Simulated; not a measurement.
## Run report: InCl, geometry relaxation

The run: geometry relaxation of InCl. Method and program: PBE0/def2-SVP, RKS, core potentials def2-SVP.

Figures and captions count atoms from 1; the log counts them from 0 in places.

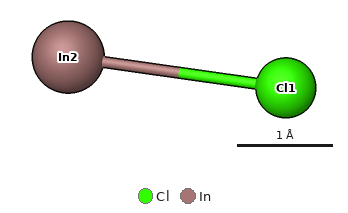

**Figure 1.** The starting structure (ball-and-stick view, seen at a tilt; atoms are numbered from 1 in the order of the input). Sticks mark near contacts. Bond lengths as drawn: Cl–In 2.36 Å.

Key numbers:

```csv
quantity,value
outcome,converged
total energy,−650.113942 hartree
basis functions,44
largest force,0.003 eV/Å
SCF solution under orbital rotations,stable
dipole moment,3.19 D
hardware,"1 thread of Arm Neoverse V2, 24 GiB of memory available, shared host"
wall time,3.9 s
peak memory,0.092 GiB
```

Input:
```yaml
crystal:
  periodic: [false, false, false]
  atoms:
    - {symbol: Cl, position_ang: [-1.649800, 0.396800, -0.867400]}
    - {symbol: In, position_ang: [0.409500, 0.542400, 0.286100]}
basis:
  gaussian:
    orbitals: def2-SVP
hamiltonian:
  xc: {name: PBE0}
magnetization:
  spin_polarized: false
relax: {}
```

Command:
```bash
dft run input.yaml --threads 1 --pin off --max-ram 3480MiB --events-out events.jsonl --progress --plain --runs-dir runs
```

Log:
```
The last accepted step is kept in runs//last_step.txt (removed where the run ends without a failure and the disk answers)
Functional definition: PBE0
  name "PBE0"
  parameter a = 0.25
  parameter kappa = 0.804
  parameter beta = 0.06672455060314922
  exchange = (1 - a)*pbe_x(kappa = kappa, mu = beta*pi^2/3) + a*exact_x
  correlation = pbe_c(beta = beta)
537 factors; integrals over basis functions are off by at most 2.8e-4 eV
mean field evaluation 1: about -17689.5830 eV, gradient 1.6e1 eV
mean field evaluation 2: about -17688.2603 eV, gradient 2.6e1 eV
mean field evaluation 4: about -17690.4757 eV, gradient 4.6e-1 eV
mean field evaluation 8: about -17690.4771 eV, gradient 1.9e-3 eV
mean field -17690.47709206 eV, -650.1130420973 hartree, gradient 7.6e-5 eV, S^2 0.000000; 0 other end points of the search recorded, 0 dependent functions left out
the calculation of the forces begins
reference -17690.47711476 eV, -650.1130429312 hartree; 19, 19 occupied and 25, 25 virtual orbitals, 537 factors
relax step   1: F+E_penalty+E_count = -17690.47709206 eV  Δ(F+E_penalty+E_count) = +0.000e0 eV  max|allowed force component| = 6.830e-1 eV/Å  Δτ_max = 0.0000 Å  (22 SCF iters, accepted)
these checks for a lower state are left out or cut short: starts, cluster_reference, orbital_swaps, neighbouring_geometries, increment
537 factors; integrals over basis functions are off by at most 3.0e-4 eV
mean field evaluation 16: about -17690.5011 eV, gradient 3.1e-2 eV
mean field -17690.50108312 eV, -650.1139237524 hartree, gradient 8.6e-6 eV, S^2 0.000000; 0 other end points of the search recorded, 0 dependent functions left out
the calculation of the forces begins
reference -17690.50110591 eV, -650.1139245898 hartree; 19, 19 occupied and 25, 25 virtual orbitals, 537 factors
relax step   2: F+E_penalty+E_count = -17690.50108312 eV  Δ(F+E_penalty+E_count) = -2.399e-2 eV  max|allowed force component| = 8.573e-2 eV/Å  Δτ_max = 0.0373 Å  (25 SCF iters, accepted)
these checks for a lower state are left out or cut short: starts, cluster_reference, orbital_swaps, neighbouring_geometries, increment
537 factors; integrals over basis functions are off by at most 3.0e-4 eV
mean field -17690.50155256 eV, -650.1139410039 hartree, gradient 7.4e-6 eV, S^2 0.000000; 0 other end points of the search recorded, 0 dependent functions left out
the calculation of the forces begins
reference -17690.50157534 eV, -650.1139418410 hartree; 19, 19 occupied and 25, 25 virtual orbitals, 537 factors
relax step   3: F+E_penalty+E_count = -17690.50155256 eV  Δ(F+E_penalty+E_count) = -4.694e-4 eV  max|allowed force component| = 2.683e-3 eV/Å  Δτ_max = 0.0049 Å  (25 SCF iters, accepted)
537 factors; integrals over basis functions are off by at most 3.0e-4 eV
mean field evaluation 32: about -17689.5021 eV, gradient 1.7e1 eV
```

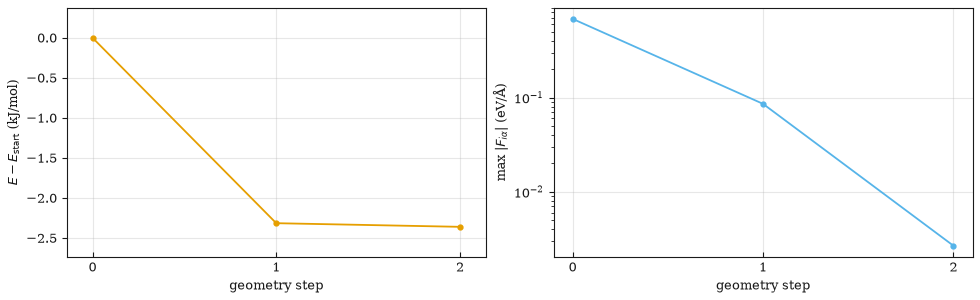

**Figure 2.** Progress of the relaxation, step by step (the first geometry is step 0 here and step 1 in the log).

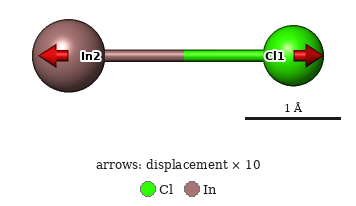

**Figure 3.** The starting structure with the displacements as red arrows, magnified 10 times (ball-and-stick view, seen at a tilt). The two geometries are laid on each other by the best rigid fit. The largest moves after the best rigid fit, 0.032 Å, are those of Cl1 and In2. By element the largest moves are Cl 0.032 Å, In 0.032 Å. Among the contacts that change: Cl1–In2 2.365 → 2.430 Å. The energy falls by 2.36 kJ/mol in 2 geometry steps. The largest force component goes from 0.68 to 0.0027 eV/Å. (Atoms are counted from 1 in the order of the input.)

```
mean field -17690.50155256 eV, -650.1139410039 hartree, gradient 7.4e-6 eV, S^2 0.000000; 1 other end points of the search recorded, 0 dependent functions left out
the calculation of the forces begins
reference -17690.50157534 eV, -650.1139418410 hartree; 19, 19 occupied and 25, 25 virtual orbitals, 537 factors
Total energy: -17690.50157534 eV, -650.1139418410 hartree
Atom 0 at    -1.678032     0.394804    -0.883214 Å, force    -0.002683    -0.000190    -0.001503 eV/Å
Atom 1 at     0.437732     0.544396     0.301914 Å, force     0.002683     0.000190     0.001503 eV/Å
Dipole moment:     0.578004     0.040867     0.323764 e Å
```

Trajectory as extended XYZ (Å, eV, eV/Å), 3 frames, from step=1 to step=3:
```
2
Properties=species:S:1:pos:R:3:forces:R:3 step=1 energy=-17690.47709
Cl   -1.6498    0.3968   -0.8674   -0.6830  -0.0483  -0.3826
In    0.4095    0.5424    0.2861    0.6830   0.0483   0.3826
2
Properties=species:S:1:pos:R:3:forces:R:3 step=2 energy=-17690.50108
Cl   -1.6823    0.3945   -0.8856    0.0857   0.0061   0.0480
In    0.4420    0.5447    0.3043   -0.0857  -0.0061  -0.0480
2
Properties=species:S:1:pos:R:3:forces:R:3 step=3 energy=-17690.50155
Cl   -1.6780    0.3948   -0.8832   -0.0027  -0.0002  -0.0015
In    0.4377    0.5444    0.3019    0.0027   0.0002   0.0015
```
